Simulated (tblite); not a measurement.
Geometry relaxation of C6H14OSSi (part 1 of 4)

System: C6H14OSSi.
Method: GFN2-xTB geometry optimisation, gas phase (tblite 0.8.0).

It belongs to a series of runs on one base structure; here: O replaced by S.

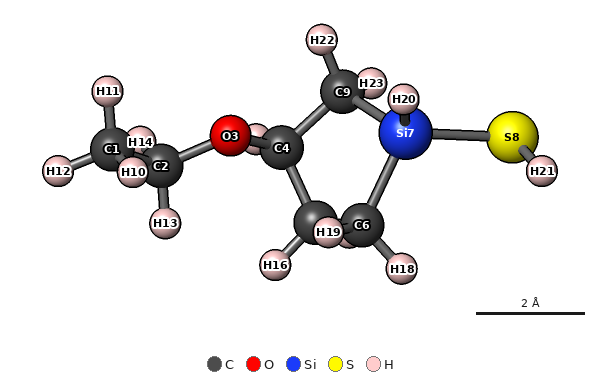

*The starting structure (ball-and-stick view, seen at a tilt; atoms are numbered from 1 in the order of the input).*

Bond lengths as drawn: C–C 1.52 to 1.55 Å, C–H 1.08 to 1.10 Å, C–O 1.44 Å, C–Si 1.90 to 1.91 Å, H–S 1.34 Å, H–Si 1.49 Å and S–Si 2.14 Å.

## Results in brief

| quantity | value |
| --- | --- |
| outcome | converged |
| total energy | −790.5279 eV |
| hardware | 1 CPU thread, shared host |
| wall time | 2.2 s |
| peak memory | 0.18 GiB |

## The input
```
{"job": {"kind": "relax", "xc": "GFN2-xTB", "basis": "xTB"}, "charge": 0, "multiplicity": 1}
C     -3.258500     0.084700     0.955800
C     -2.275700     0.509300    -0.116900
O     -0.955100     0.453000     0.466000
C      0.067300     0.848000    -0.460400
C      0.469600    -0.338800    -1.361000
C      1.167400    -1.408000    -0.506500
Si     2.211200    -0.405100     0.736600
S      4.244400    -0.290400     0.072600
C      1.313800     1.232700     0.383800
H     -3.053700    -0.926200     1.316400
H     -3.206700     0.749000     1.824100
H     -4.292100     0.110100     0.568200
H     -2.345500    -0.173200    -0.951700
H     -2.486500     1.524200    -0.442700
H     -0.269100     1.715000    -1.034300
H     -0.391900    -0.782900    -1.864000
H      1.161000     0.028500    -2.139400
H      1.776600    -2.087600    -1.115600
H      0.429500    -1.995500     0.048400
H      2.109200    -0.900700     2.141600
H      4.571700    -1.552600     0.364600
H      1.036200     1.740900     1.317200
H      1.972300     1.892700    -0.192400
```

The first line tells a small driver script what to run in tblite; the rest is the geometry in Å.

Run as:
```bash
OMP_NUM_THREADS=1 python <driver script> task.json out
```

## What the program printed
```
step      E/eV     max force
  0    -790.34949    1.408
  1    -790.42314    0.386
  2    -790.43798    0.230
  3    -790.44641    0.192
  4    -790.45388    0.227
  5    -790.45995    0.164
  6    -790.46481    0.116
  7    -790.46831    0.127
  8    -790.47096    0.165
  9    -790.47265    0.112
 10    -790.47371    0.073
 11    -790.47454    0.101
 12    -790.47534    0.104
 13    -790.47614    0.074
 14    -790.47681    0.054
 15    -790.47730    0.045
 16    -790.47769    0.057
 17    -790.47806    0.049
 18    -790.47844    0.056
 19    -790.47887    0.055
 20    -790.47938    0.059
 21    -790.47996    0.065
 22    -790.48063    0.065
 23    -790.48140    0.069
 24    -790.48229    0.081
 25    -790.48319    0.111
 26    -790.48391    0.088
 27    -790.48437    0.039
 28    -790.48472    0.040
 29    -790.48508    0.055
 30    -790.48547    0.058
 31    -790.48583    0.042
 32    -790.48615    0.034
 33    -790.48645    0.040
 34    -790.48679    0.051
 35    -790.48720    0.047
 36    -790.48762    0.046
 37    -790.48800    0.045
 38    -790.48836    0.044
 39    -790.48875    0.050
 40    -790.48923    0.051
 41    -790.48982    0.052
 42    -790.49048    0.058
 43    -790.49117    0.066
 44    -790.49187    0.059
 45    -790.49255    0.060
 46    -790.49317    0.065
 47    -790.49381    0.061
 48    -790.49457    0.062
 49    -790.49550    0.071
 50    -790.49647    0.075
 51    -790.49731    0.064
 52    -790.49805    0.048
 53    -790.49887    0.065
 54    -790.49994    0.078
 55    -790.50118    0.081
 56    -790.50235    0.075
 57    -790.50339    0.069
 58    -790.50434    0.068
 59    -790.50508    0.073
 60    -790.50586    0.072
 61    -790.50662    0.062
 62    -790.50792    0.059
 63    -790.50871    0.076
 64    -790.51006    0.082
 65    -790.51079    0.059
 66    -790.51120    0.052
 67    -790.51157    0.047
 68    -790.51193    0.047
 69    -790.51293    0.062
 70    -790.51350    0.070
 71    -790.51423    0.078
 72    -790.51486    0.074
 73    -790.51569    0.065
 74    -790.51661    0.073
 75    -790.51753    0.066
 76    -790.51823    0.050
 77    -790.51873    0.045
 78    -790.51910    0.078
 79    -790.51951    0.070
 80    -790.52015    0.050
 81    -790.52076    0.044
 82    -790.52129    0.054
 83    -790.52177    0.039
 84    -790.52215    0.034
 85    -790.52247    0.029
 86    -790.52272    0.030
 87    -790.52292    0.027
 88    -790.52310    0.028
 89    -790.52326    0.027
 90    -790.52342    0.029
 91    -790.52360    0.032
 92    -790.52378    0.026
 93    -790.52395    0.027
 94    -790.52411    0.027
 95    -790.52431    0.037
 96    -790.52458    0.049
 97    -790.52497    0.052
 98    -790.52542    0.044
 99    -790.52581    0.034
100    -790.52608    0.036
101    -790.52630    0.033
102    -790.52650    0.033
103    -790.52673    0.031
104    -790.52685    0.025
105    -790.52697    0.021
106    -790.52706    0.019
107    -790.52713    0.028
108    -790.52719    0.025
109    -790.52726    0.024
110    -790.52734    0.025
111    -790.52741    0.024
112    -790.52748    0.020
113    -790.52754    0.017
114    -790.52759    0.013
115    -790.52765    0.014
116    -790.52769    0.015
117    -790.52775    0.016
118    -790.52782    0.018
119    -790.52787    0.013
120    -790.52791    0.012
121    -790.52793    0.008
```

## Trajectory as extended XYZ (Å, eV, eV/Å), 36 of the 122 frames kept, from step=0 to step=121
```
23
Properties=species:S:1:pos:R:3:forces:R:3 step=0 energy=-790.34949
C    -3.2585    0.0847    0.9558   -0.7000  -0.0330   0.3740
C    -2.2757    0.5093   -0.1169    0.7480  -0.2920   1.1560
O    -0.9551    0.4530    0.4660   -0.3600   0.4130  -0.9730
C     0.0673    0.8480   -0.4604    0.4480  -0.5380   0.9760
C     0.4696   -0.3388   -1.3610    0.2660   0.0290  -0.1760
C     1.1674   -1.4080   -0.5065    0.2140   0.0160   0.1900
Si    2.2112   -0.4051    0.7366   -0.7190  -0.2460   0.4140
S     4.2444   -0.2904    0.0726    0.3880  -0.1790   0.0920
C     1.3138    1.2327    0.3838    0.0490  -0.0580   0.0060
H    -3.0537   -0.9262    1.3164    0.0710   0.1540  -0.2000
H    -3.2067    0.7490    1.8241    0.0590  -0.0550  -0.2430
H    -4.2921    0.1101    0.5682    0.4900   0.0050   0.0960
H    -2.3455   -0.1732   -0.9517    0.0290  -0.2140  -0.4640
H    -2.4865    1.5242   -0.4427   -0.0190   0.2990  -0.1640
H    -0.2691    1.7150   -1.0343   -0.1230   0.0210  -0.1700
H    -0.3919   -0.7829   -1.8640   -0.0390   0.1690  -0.0070
H     1.1610    0.0285   -2.1394   -0.2230  -0.0830   0.2880
H     1.7766   -2.0876   -1.1156   -0.3580   0.1120   0.0280
H     0.4295   -1.9955    0.0484    0.0870   0.0660  -0.2620
H     2.1092   -0.9007    2.1416    0.1660   0.2020  -0.4960
H     4.5717   -1.5526    0.3646   -0.0950   0.2590  -0.0690
H     1.0362    1.7409    1.3172   -0.0950  -0.0580  -0.4890
H     1.9723    1.8927   -0.1924   -0.2840   0.0110   0.0930
23
Properties=species:S:1:pos:R:3:forces:R:3 step=3 energy=-790.44641
C    -3.2692    0.0829    0.9695    0.1390   0.0340  -0.0520
C    -2.2614    0.5021   -0.0946   -0.0480   0.0270  -0.1030
O    -0.9592    0.4644    0.4476    0.0720  -0.0150   0.1730
C     0.0798    0.8373   -0.4426    0.0070  -0.0550  -0.0670
C     0.4770   -0.3411   -1.3577   -0.0110   0.0150   0.0610
C     1.1733   -1.4063   -0.5014   -0.0440  -0.0200  -0.0170
Si    2.1895   -0.4134    0.7494    0.1090   0.0060  -0.0930
S     4.2538   -0.2936    0.0805   -0.0940   0.0880   0.1430
C     1.3172    1.2254    0.3863   -0.0250  -0.0500  -0.0320
H    -3.0513   -0.9234    1.3095    0.0300  -0.0780   0.0090
H    -3.2055    0.7509    1.8201    0.0060   0.0740   0.0810
H    -4.2784    0.1113    0.5676    0.0400   0.0230  -0.0460
H    -2.3437   -0.1747   -0.9614    0.0250   0.0510   0.0450
H    -2.4853    1.5264   -0.4461    0.0200  -0.0850   0.0170
H    -0.2684    1.7041   -1.0361    0.0710  -0.1370  -0.0270
H    -0.3922   -0.7719   -1.8626    0.0070   0.1250   0.0480
H     1.1554    0.0277   -2.1294    0.0270   0.0290   0.0610
H     1.7606   -2.0848   -1.1165   -0.0880  -0.0410  -0.0760
H     0.4311   -1.9939    0.0349   -0.0710  -0.0440  -0.0940
H     2.1178   -0.8928    2.1236    0.0850   0.0010   0.0560
H     4.5682   -1.5452    0.3623   -0.0110  -0.0410   0.0010
H     1.0285    1.7419    1.2968   -0.1440   0.0810  -0.0720
H     1.9577    1.8936   -0.1896   -0.1020   0.0130  -0.0170
23
Properties=species:S:1:pos:R:3:forces:R:3 step=7 energy=-790.46831
C    -3.2552    0.0852    0.9733   -0.0340  -0.0140   0.0120
C    -2.2526    0.5015   -0.0918    0.0370   0.0010   0.0590
O    -0.9528    0.4668    0.4615   -0.0080  -0.0280  -0.0500
C     0.0833    0.8242   -0.4379   -0.0220   0.0390   0.0170
C     0.4795   -0.3418   -1.3492   -0.0140  -0.0190  -0.0470
C     1.1677   -1.4139   -0.5041   -0.0270  -0.0690  -0.0250
Si    2.1921   -0.4181    0.7443   -0.1140  -0.0120   0.0550
S     4.2500   -0.2812    0.1122    0.1160   0.0130   0.0470
C     1.3127    1.2189    0.3849   -0.0140   0.0710   0.0180
H    -3.0442   -0.9284    1.3070    0.0220   0.0630   0.0260
H    -3.2018    0.7590    1.8261    0.0400  -0.0660  -0.0440
H    -4.2608    0.1166    0.5601    0.0200   0.0090   0.0050
H    -2.3358   -0.1700   -0.9594    0.0560  -0.0430   0.0310
H    -2.4805    1.5190   -0.4461    0.0350   0.0600   0.0080
H    -0.2570    1.6771   -1.0455   -0.0460   0.0500  -0.0440
H    -0.3956   -0.7461   -1.8561   -0.0560  -0.0350  -0.0610
H     1.1607    0.0344   -2.1133    0.0460   0.0260   0.0120
H     1.7374   -2.0930   -1.1337    0.0090  -0.0440  -0.0480
H     0.4155   -2.0032    0.0138   -0.0480  -0.0350   0.0300
H     2.1393   -0.8885    2.1248    0.0320  -0.0020   0.0110
H     4.5623   -1.5445    0.3602   -0.0290   0.0390  -0.0120
H     0.9965    1.7553    1.2741   -0.0350  -0.0080   0.0520
H     1.9347    1.8976   -0.1952    0.0340   0.0040  -0.0520
23
Properties=species:S:1:pos:R:3:forces:R:3 step=10 energy=-790.47371
C    -3.2523    0.0852    0.9731    0.0070   0.0030   0.0010
C    -2.2479    0.5024   -0.0883   -0.0160  -0.0020  -0.0240
O    -0.9504    0.4639    0.4630    0.0290   0.0200  -0.0190
C     0.0813    0.8245   -0.4380    0.0170   0.0130  -0.0590
C     0.4775   -0.3434   -1.3519   -0.0100  -0.0060   0.0020
C     1.1618   -1.4231   -0.5082   -0.0110   0.0260   0.0060
Si    2.1848   -0.4195    0.7453   -0.0340  -0.0010  -0.0040
S     4.2573   -0.2742    0.1282   -0.0370   0.0270   0.0570
C     1.3089    1.2246    0.3853    0.0020  -0.0250  -0.0120
H    -3.0394   -0.9249    1.3103    0.0160  -0.0110   0.0140
H    -3.1962    0.7553    1.8252    0.0210   0.0120   0.0260
H    -4.2554    0.1190    0.5582   -0.0250  -0.0030   0.0000
H    -2.3272   -0.1729   -0.9540    0.0240  -0.0090   0.0150
H    -2.4745    1.5221   -0.4443    0.0440  -0.0100   0.0230
H    -0.2592    1.6750   -1.0527   -0.0520   0.0090   0.0190
H    -0.4014   -0.7424   -1.8612    0.0340  -0.0040  -0.0530
H     1.1672    0.0388   -2.1074   -0.0150  -0.0230   0.0120
H     1.7319   -2.1006   -1.1436   -0.0370   0.0030   0.0300
H     0.4055   -2.0103    0.0111    0.0220  -0.0020  -0.0200
H     2.1488   -0.8885    2.1289    0.0030   0.0060  -0.0300
H     4.5578   -1.5418    0.3586   -0.0090   0.0030  -0.0050
H     0.9837    1.7588    1.2745    0.0280  -0.0140  -0.0080
H     1.9323    1.8988   -0.2019   -0.0010  -0.0140   0.0300
23
Properties=species:S:1:pos:R:3:forces:R:3 step=14 energy=-790.47681
C    -3.2495    0.0858    0.9746    0.0170   0.0010   0.0160
C    -2.2442    0.5015   -0.0873    0.0230  -0.0110   0.0260
O    -0.9450    0.4654    0.4611   -0.0170  -0.0200   0.0360
C     0.0805    0.8267   -0.4460   -0.0300  -0.0090   0.0390
C     0.4747   -0.3443   -1.3555    0.0080   0.0190  -0.0240
C     1.1552   -1.4238   -0.5099   -0.0130  -0.0020  -0.0020
Si    2.1755   -0.4209    0.7444    0.0160  -0.0050  -0.0020
S     4.2530   -0.2647    0.1518   -0.0120   0.0050   0.0240
C     1.3059    1.2238    0.3816   -0.0010   0.0020  -0.0220
H    -3.0336   -0.9237    1.3144   -0.0070   0.0040  -0.0110
H    -3.1885    0.7550    1.8283   -0.0050   0.0080  -0.0100
H    -4.2545    0.1195    0.5594    0.0400  -0.0040   0.0360
H    -2.3176   -0.1773   -0.9495   -0.0170   0.0070  -0.0180
H    -2.4627    1.5231   -0.4397   -0.0160  -0.0090  -0.0210
H    -0.2710    1.6770   -1.0549    0.0110   0.0000  -0.0090
H    -0.3978   -0.7416   -1.8768    0.0090  -0.0030  -0.0200
H     1.1702    0.0365   -2.1038    0.0300  -0.0020  -0.0420
H     1.7217   -2.1045   -1.1435    0.0120   0.0070   0.0020
H     0.4020   -2.0153    0.0067   -0.0310   0.0100   0.0160
H     2.1539   -0.8880    2.1265   -0.0360  -0.0120   0.0110
H     4.5523   -1.5377    0.3562   -0.0130   0.0210  -0.0040
H     0.9820    1.7569    1.2721    0.0050  -0.0150  -0.0190
H     1.9328    1.8974   -0.2000    0.0270   0.0090  -0.0010
23
Properties=species:S:1:pos:R:3:forces:R:3 step=17 energy=-790.47806
C    -3.2456    0.0861    0.9771    0.0050  -0.0060   0.0120
C    -2.2411    0.4999   -0.0850   -0.0190  -0.0010  -0.0080
O    -0.9437    0.4636    0.4643    0.0180  -0.0110  -0.0290
C     0.0775    0.8267   -0.4465    0.0370  -0.0030  -0.0230
C     0.4745   -0.3426   -1.3597    0.0110  -0.0110  -0.0020
C     1.1507   -1.4236   -0.5108    0.0000  -0.0040  -0.0050
Si    2.1727   -0.4220    0.7437   -0.0420  -0.0080   0.0230
S     4.2493   -0.2592    0.1649    0.0360   0.0180  -0.0040
C     1.3051    1.2230    0.3773    0.0220   0.0040   0.0090
H    -3.0318   -0.9236    1.3153    0.0090  -0.0100   0.0120
H    -3.1856    0.7565    1.8293    0.0100   0.0080   0.0080
H    -4.2501    0.1192    0.5644   -0.0050   0.0030   0.0070
H    -2.3159   -0.1779   -0.9492   -0.0090   0.0080   0.0130
H    -2.4594    1.5214   -0.4400   -0.0120  -0.0170  -0.0040
H    -0.2751    1.6774   -1.0558    0.0080  -0.0170   0.0160
H    -0.3942   -0.7415   -1.8863    0.0010   0.0090  -0.0060
H     1.1746    0.0351   -2.1073    0.0000   0.0100   0.0070
H     1.7187   -2.1049   -1.1425    0.0060   0.0010  -0.0010
H     0.3969   -2.0152    0.0064   -0.0200   0.0330  -0.0050
H     2.1505   -0.8895    2.1265   -0.0450  -0.0090  -0.0020
H     4.5484   -1.5337    0.3547   -0.0070   0.0040   0.0000
H     0.9825    1.7541    1.2686   -0.0060   0.0020   0.0030
H     1.9363    1.8977   -0.1991    0.0010  -0.0040  -0.0200
23
Properties=species:S:1:pos:R:3:forces:R:3 step=21 energy=-790.47996
C    -3.2385    0.0852    0.9849   -0.0060   0.0030  -0.0080
C    -2.2384    0.4964   -0.0825    0.0170  -0.0080  -0.0060
O    -0.9373    0.4570    0.4602   -0.0070  -0.0060  -0.0170
C     0.0817    0.8247   -0.4523   -0.0160   0.0030   0.0000
C     0.4781   -0.3422   -1.3682    0.0110   0.0120  -0.0010
C     1.1445   -1.4238   -0.5138    0.0240   0.0120   0.0020
Si    2.1628   -0.4253    0.7469    0.0620   0.0110  -0.0160
S     4.2490   -0.2460    0.1864   -0.0560  -0.0180   0.0170
C     1.3085    1.2228    0.3722   -0.0240  -0.0050   0.0020
H    -3.0259   -0.9258    1.3214    0.0120   0.0190   0.0290
H    -3.1770    0.7604    1.8337    0.0240  -0.0250   0.0100
H    -4.2443    0.1195    0.5754   -0.0100  -0.0010   0.0010
H    -2.3169   -0.1789   -0.9465   -0.0150  -0.0440  -0.0080
H    -2.4585    1.5152   -0.4415    0.0010   0.0210   0.0220
H    -0.2785    1.6747   -1.0546    0.0180   0.0280  -0.0330
H    -0.3880   -0.7380   -1.9026    0.0030   0.0170   0.0190
H     1.1827    0.0358   -2.1112    0.0120   0.0090   0.0090
H     1.7153   -2.1064   -1.1409   -0.0150  -0.0310   0.0070
H     0.3824   -2.0050    0.0035    0.0070   0.0050  -0.0290
H     2.1292   -0.8956    2.1278   -0.0420  -0.0120   0.0080
H     4.5400   -1.5254    0.3519    0.0120   0.0010  -0.0020
H     0.9819    1.7513    1.2634    0.0000   0.0290  -0.0050
H     1.9424    1.8963   -0.2035   -0.0130  -0.0190  -0.0010
```

Hardware: one thread of Arm Neoverse N1. The machine was shared with other jobs.
